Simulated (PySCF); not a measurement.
# C₈H₁₄O₂, SMILES `CC(C)(C)OC(=O)C(C)=C`: electronic structure

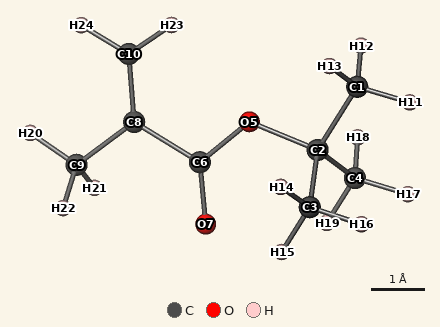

The molecule, with its atoms numbered as below. No frequency check shows the geometry to be a minimum.

Cartesian coordinates (Å):

```
C1       2.4464    1.3811    0.0000
C2       1.6377    0.0830    0.0003
C3       1.9306   -0.7297    1.2609
C4       1.9305   -0.7298   -1.2609
O5       0.2591    0.5284   -0.0001
C6      -0.7502   -0.3399   -0.0001
O7      -0.6382   -1.5435   -0.0003
C8      -2.0772    0.3467    0.0002
C9      -3.2491   -0.5817    0.0002
C10     -2.1794    1.6709   -0.0002
H11      3.5091    1.1576    0.0001
H12      2.2071    1.9691   -0.8824
H13      2.2073    1.9692    0.8821
H14      1.6675   -0.1532    2.1454
H15      1.3558   -1.6515    1.2583
H16      2.9885   -0.9738    1.3005
H17      2.9883   -0.9740   -1.3006
H18      1.6672   -0.1535   -2.1455
H19      1.3556   -1.6517   -1.2581
H20     -4.1840   -0.0290    0.0007
H21     -3.2080   -1.2274   -0.8752
H22     -3.2079   -1.2273    0.8759
H23     -1.3098    2.3037   -0.0002
H24     -3.1396    2.1598   -0.0008
```

Part 1: Bonding charge

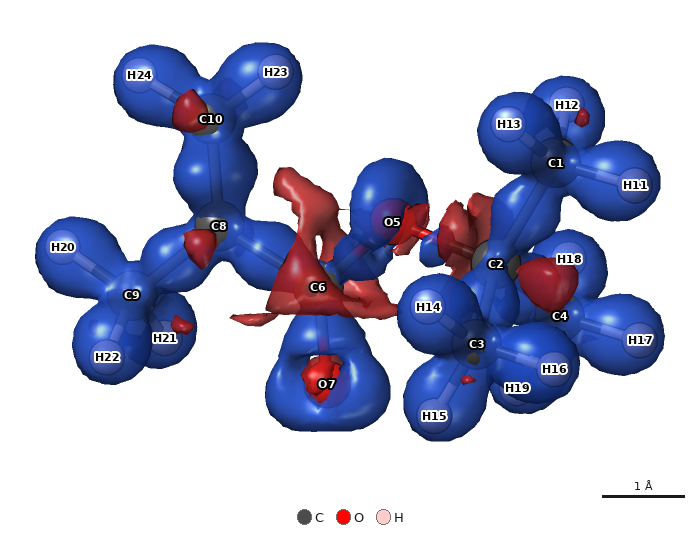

Deformation density (molecule less spherical, spin-averaged free atoms at the same positions), surfaces at ±0.11 e/Å³; blue: gain, red: loss.

Method: r2SCAN/6-31G*; geometry: GFN2-xTB; program: PySCF.

**How much density has each bond gained at its critical point, relative to the free atoms?**

The five largest and four smallest: C8–C10: +0.68 e/Å³ at the bond critical point (bond length 1.33 Å, Mayer order 1.9). C10–H23: +0.67 e/Å³ at the bond critical point (bond length 1.08 Å, Mayer order 0.9). C10–H24: +0.65 e/Å³ at the bond critical point (bond length 1.08 Å, Mayer order 0.9). C4–H19 and C3–H15: +0.64 e/Å³ at the bond critical point (bond length 1.09 Å, Mayer order 0.9). C9–H20: +0.61 e/Å³ at the bond critical point (bond length 1.09 Å, Mayer order 0.9). C2–C3 and C2–C4: +0.46 e/Å³ at the bond critical point (bond length 1.53 Å, Mayer order 1.0). C8–C9: +0.45 e/Å³ at the bond critical point (bond length 1.50 Å, Mayer order 1.0). O5–C6: +0.23 e/Å³ at the bond critical point (bond length 1.33 Å, Mayer order 1.1). C2–O5: −0.03 e/Å³ at the bond critical point (bond length 1.45 Å, Mayer order 0.8); up to 0.6 Å beside the axis the gain reaches +0.24 e/Å³. In all, 4.7 electrons gather in the regions of gain relative to the promolecule. A small or negative value marks a very polar bond, one between electron-rich atoms, whose free-atom densities already overlap strongly, a long bond to a heavier atom, or a closed-shell contact such as a hydrogen bond.

**Where do the Hirshfeld charges lie?**

The highest Hirshfeld charge is on C6 (+0.20 e), the lowest on O7 (−0.25 e).

```json
{"atom": "C1", "charge (e)": "−0.10"}
{"atom": "C2", "charge (e)": "+0.12"}
{"atom": "C3", "charge (e)": "−0.11"}
{"atom": "C4", "charge (e)": "−0.11"}
{"atom": "O5", "charge (e)": "−0.10"}
{"atom": "C6", "charge (e)": "+0.20"}
{"atom": "O7", "charge (e)": "−0.25"}
{"atom": "C8", "charge (e)": "0.00"}
{"atom": "C9", "charge (e)": "−0.10"}
{"atom": "C10", "charge (e)": "−0.08"}
{"atom": "H11", "charge (e)": "+0.04"}
{"atom": "H12", "charge (e)": "+0.04"}
{"atom": "H13", "charge (e)": "+0.04"}
{"atom": "H14", "charge (e)": "+0.03"}
{"atom": "H15", "charge (e)": "+0.03"}
{"atom": "H16", "charge (e)": "+0.04"}
{"atom": "H17", "charge (e)": "+0.04"}
{"atom": "H18", "charge (e)": "+0.03"}
{"atom": "H19", "charge (e)": "+0.03"}
{"atom": "H20", "charge (e)": "+0.04"}
{"atom": "H21", "charge (e)": "+0.04"}
{"atom": "H22", "charge (e)": "+0.04"}
{"atom": "H23", "charge (e)": "+0.04"}
{"atom": "H24", "charge (e)": "+0.05"}
```

Part 2: Bond critical points

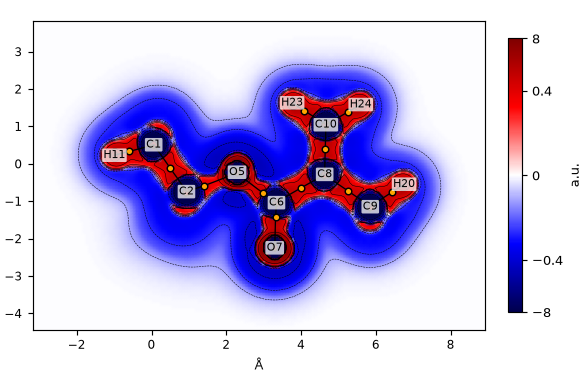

Negative Laplacian of the density (−∇²ρ) in a plane through 12 of the atoms (red positive, blue negative, colour scale in a.u., logarithmic beyond ±0.04), with bond paths and bond critical points (dots).

**At which bond critical points in this plane is charge locally concentrated, and at which depleted?**

Concentrated (∇²ρ < 0): C8–C10 (−1.02 a.u.); O5–C6 (−0.22 a.u.); C10–H23 (−1.01 a.u.); C10–H24 (−0.98 a.u.); C9–H20 (−0.91 a.u.); C1–H11 (−0.91 a.u.); C6–C8 (−0.68 a.u.); C8–C9 (−0.61 a.u.); C1–C2 (−0.58 a.u.); C2–O5 (−0.33 a.u.). Depleted (∇²ρ > 0): C6–O7 (+0.43 a.u., H = −0.680). A positive Laplacian with clearly negative H marks a strongly polar covalent bond, whose critical point lies close to the core of the less electronegative atom.

**Where along C6–O7 does the critical point lie?**

0.40 Å from C6 and 0.81 Å from O7.

Part 3: Local ionisation energy

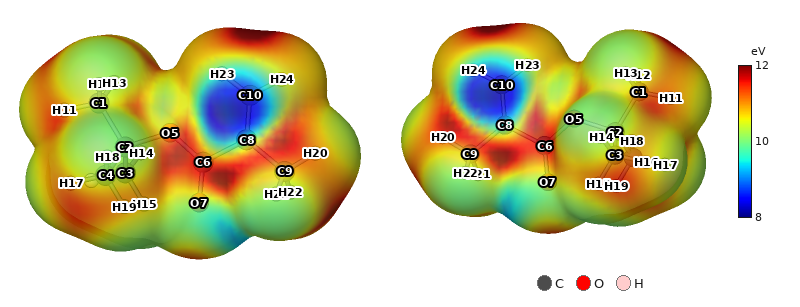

Average local ionisation energy on the surface of electron density 0.001 a.u. (back view left, front view right).

**Where are the most loosely bound electrons on this surface?**

The lowest value is 8.0 eV, off the C8–C10 bond (2.1 to 2.2 Å from its atoms), and at like points elsewhere. Further minima include 9.2 eV, near O7 (1.77 Å) and H22 (1.88 Å), and at like points elsewhere; 9.9 eV, 1.3 Å from H22, and at like points elsewhere. For comparison, the highest occupied orbital lies at −6.1 eV.

**What volume does the surface enclose, and what is the dipole moment?**

About 202 Å³; the dipole moment is 1.7 D.

Part 4: Excited states

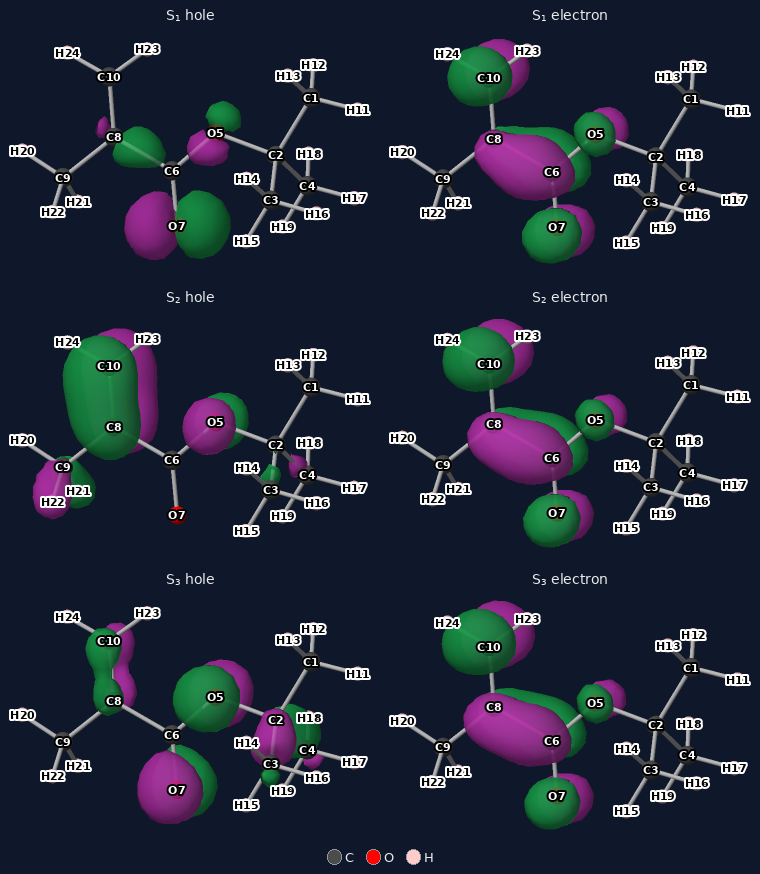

Leading natural transition orbitals (TDA singlet states).

Level of theory: ωB97X/6-31G* (PySCF), at a geometry from GFN2-xTB. Without diffuse functions Rydberg states are missing, so the states' numbers hold for this basis only.

**Describe these excited states.**

By state:
- S₁: 5.26 eV (236 nm), f = 0.000 (very weak); the leading pair carries 99 %; hole on O7 (64 %), C6 (9 %) and O5 (9 %), electron on C6 (32 %), O7 (23 %) and C10 (17 %); their centroids lie 1.1 Å apart.
- S₂: 6.95 eV (178 nm), f = 0.349 (bright); the leading pair carries 97 %; hole on C10 (32 %), C8 (26 %) and O5 (15 %), electron on C6 (26 %), C10 (22 %) and O7 (18 %); their centroids lie 0.6 Å apart.
- S₃: 7.70 eV (161 nm), f = 0.177 (bright); the leading pair carries 94 %; hole on O5 (32 %), O7 (31 %) and C6 (7 %), electron on C6 and C10 (24 % each), O7 (16 %) and C8 (16 %); their centroids lie 1.2 Å apart.

Part 5: In an electric field

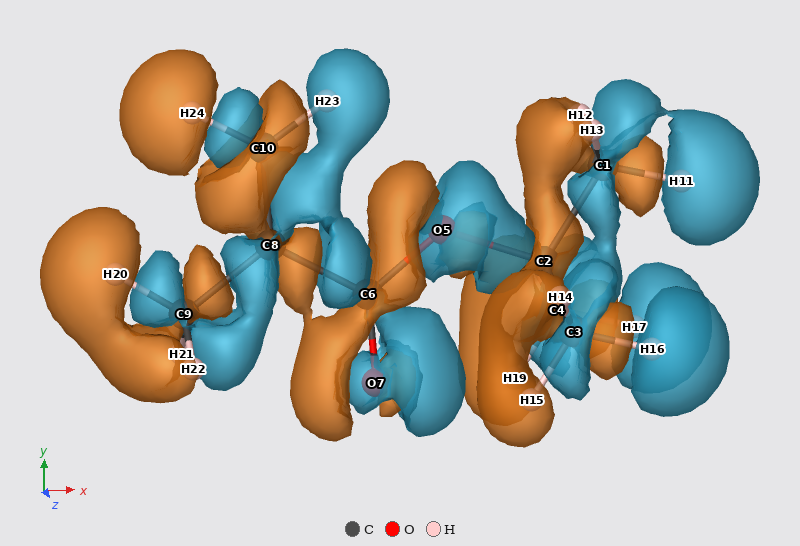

Change of the electron density in a uniform field of 0.51 V/Å, surfaces at ±0.003 e/Å³ (light blue: gain, orange: loss).

Method: B3LYP/6-31+G*; geometry: GFN2-xTB; program: PySCF. The basis has diffuse s and p functions alone, which still leaves polarisabilities too small, most of all across bonds.

**Along which Cartesian direction does the field point?**

Along −x: electrons gather on the +x side, against the field.

**How large is the response?**

The induced dipole is 2.87 D (along the field); α along this axis, from the fields in both directions, is 112 bohr³ (16.6 Å³).

**Which atoms gain and lose the most charge?**

Electrons gather most on H11 (Hirshfeld charge changes by −0.021 e) and leave H20 most (+0.020 e); 0.245 electrons are displaced in all.

Part 6: Removing or adding an electron

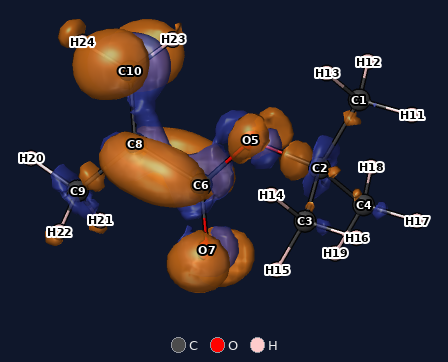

Fukui function f⁺ = ρ(N+1) − ρ(N) at fixed geometry, surfaces at ±0.03 e/Å³ (orange positive, blue negative).

Level of theory: BP86/6-31G* (PySCF), at a geometry from GFN2-xTB.

**Which atoms respond most to the addition of an electron?**

f⁺ (Hirshfeld-condensed) is largest on C10 (0.18), O7 (0.13) and C6 (0.12); the vertical electron affinity is −1.17 eV (the stability of the anion's solution wasn't checked; negative, but this basis has no diffuse functions, so it doesn't show that the anion is unbound). Condensed values hint at sites of nucleophilic attack but needn't mark the atom that reacts. Shares this close don't rank the sites. Orbital relaxation makes it negative in places (0.31 e in all).

```json
{"atom": "C1", "f⁺": "+0.01", "charge": "−0.10"}
{"atom": "C2", "f⁺": "0.00", "charge": "+0.11"}
{"atom": "C3", "f⁺": "+0.01", "charge": "−0.11"}
{"atom": "C4", "f⁺": "+0.01", "charge": "−0.11"}
{"atom": "O5", "f⁺": "+0.04", "charge": "−0.08"}
{"atom": "C6", "f⁺": "+0.12", "charge": "+0.18"}
{"atom": "O7", "f⁺": "+0.13", "charge": "−0.24"}
{"atom": "C8", "f⁺": "+0.10", "charge": "0.00"}
{"atom": "C9", "f⁺": "+0.02", "charge": "−0.09"}
{"atom": "C10", "f⁺": "+0.18", "charge": "−0.08"}
{"atom": "H11", "f⁺": "+0.02", "charge": "+0.04"}
{"atom": "H12", "f⁺": "+0.01", "charge": "+0.04"}
{"atom": "H13", "f⁺": "+0.01", "charge": "+0.03"}
{"atom": "H14", "f⁺": "+0.01", "charge": "+0.03"}
{"atom": "H15", "f⁺": "+0.01", "charge": "+0.03"}
{"atom": "H16", "f⁺": "+0.03", "charge": "+0.04"}
{"atom": "H17", "f⁺": "+0.03", "charge": "+0.04"}
{"atom": "H18", "f⁺": "+0.01", "charge": "+0.03"}
{"atom": "H19", "f⁺": "+0.01", "charge": "+0.03"}
{"atom": "H20", "f⁺": "+0.03", "charge": "+0.04"}
{"atom": "H21", "f⁺": "+0.04", "charge": "+0.04"}
{"atom": "H22", "f⁺": "+0.04", "charge": "+0.04"}
{"atom": "H23", "f⁺": "+0.06", "charge": "+0.04"}
{"atom": "H24", "f⁺": "+0.07", "charge": "+0.04"}
```

Part 7: Localised orbitals

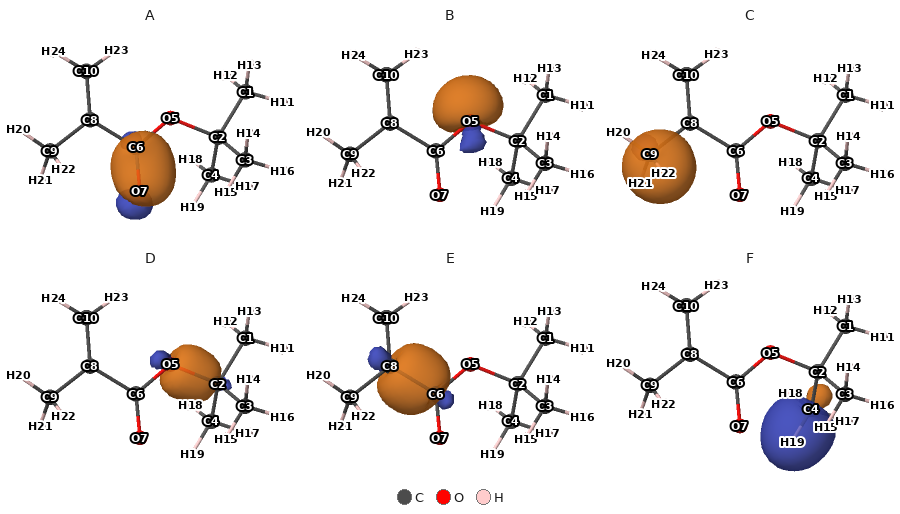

Localised orbitals, occupied; each surface holds about 85 % of the orbital's density. Energies are diagonal elements of the Fock matrix.

Method: LDA (SVWN)/def2-SVP; geometry: GFN2-xTB; program: PySCF.

**Name the orbitals, with their atomic make-up and energies.**

By panel:
- A: bent (banana) bond O7–C6 (O7 64 %, C6 35 %; −15.6 eV)
- B: lone pair on O5 (sp1.4-type) (O5 97 %; −12.8 eV)
- C: σ bond C9–H22 (C9 56 %, H22 43 %; −11.5 eV)
- D: σ bond O5–C2 (O5 65 %, C2 33 %; −18.2 eV)
- E: σ bond C8–C6 (C8 49 %, C6 49 %; −14.0 eV)
- F: σ bond C4–H19 (C4 57 %, H19 43 %; −11.3 eV)

**Which localisation scheme gives orbitals like these: Pipek–Mezey, IBO or Foster–Boys?**

Foster–Boys: it mixes σ and π into equivalent bent bonds, while the other two keep them apart.

**How do all the valence pairs divide up?**

29 pairs: 21 σ bonds, 4 bent bonds, 3 lone pairs and 1 strongly polarised pair.

Timing: 5 timed runs behind this (inputs of 24 atoms) took 75 s to 16 min of wall time each (median 2.5 min), on one thread of Intel Xeon Platinum 8259CL (Skylake/Cascade Lake). The hosts were shared with other jobs, which can slow a run.
